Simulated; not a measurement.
# Is the response still linear at 0.5 V/Å? 1T-SnS2 under CrSi2As4, AA'

The dipole of a slab grows in proportion to a weak field along its normal. Does the weak-field slope carry to a strong field?

**Method.** Plane waves with PAW datasets (the program's set soft_2), PBE+U-D3(BJ); atoms held at their relaxed places, 18 Å of vacuum, dipole correction, cell area 11.43 Å², spin-polarised, 18×18 k-points, smearing 0.02585 eV. Without field the slab has no gap over 0.05 eV.

| run | field (V/Å) | dipole (e·Å) |
| --- | --- | --- |
| run 1 | −0.10 | −0.09935 |
| run 2 | 0.00 | 0.01535 |
| run 3 | 0.10 | 0.13041 |
| run 4 | 0.50 | ? |

Q: Estimate the withheld value from the rows shown.

A least-squares line through the 3 rows shown has slope 1.148800 and intercept 0.015470; no row lies more than 0.00012 e·Å off it. A perfect conductor with that slope would be 180.95 × 1.14880 / 11.43 = 18.19 Å thick. At 0.50 it gives 1.148800 × 0.50 + 0.015470 = 0.58987 e·Å, beyond the rows fitted. Rounding and scatter of the rows alone allow about ±0.00060 e·Å there.

The run itself gives 0.59194 e·Å: a miss of +0.00207 e·Å. That is under 1 % of the induced dipole, so the response is still linear.

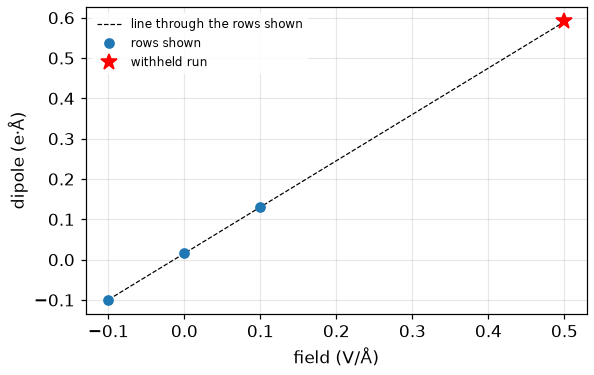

The fit and the withheld run.

**Limits.** Ions are held, so this is the electronic response. Of the series that stay linear within 1 %, this collection keeps about one in seven, and it keeps all that bend. In the strongest field, at least, the program warns that the far vacuum lies low against the Fermi level, so charge may spill into it, by an amount that depends on the cell's height. With a small gap or none the response hangs on mesh and smearing, which were not varied here.

Measured cost of this study's runs, whether or not they are used above (PBE+U-D3(BJ), spin-polarised, CrSi2SnAs4S2, 10 atoms, cutoff 420 eV), all on 4 threads of Intel Xeon Platinum 8488C (Sapphire Rapids), shared host:

| run | k-mesh | runs | wall time |
| --- | --- | --- | --- |
| cell relaxation | 12×12×1 | 1 | 20 min |
| SCF, bands and DOS | 18×18×1 | 2 | 2.2 min each |
| SCF and bands | 18×18×1 | 3 | 1.9 to 2 min each |
| relaxation of atoms | 12×12×1 | 2 | 2.4 to 2.5 min each |
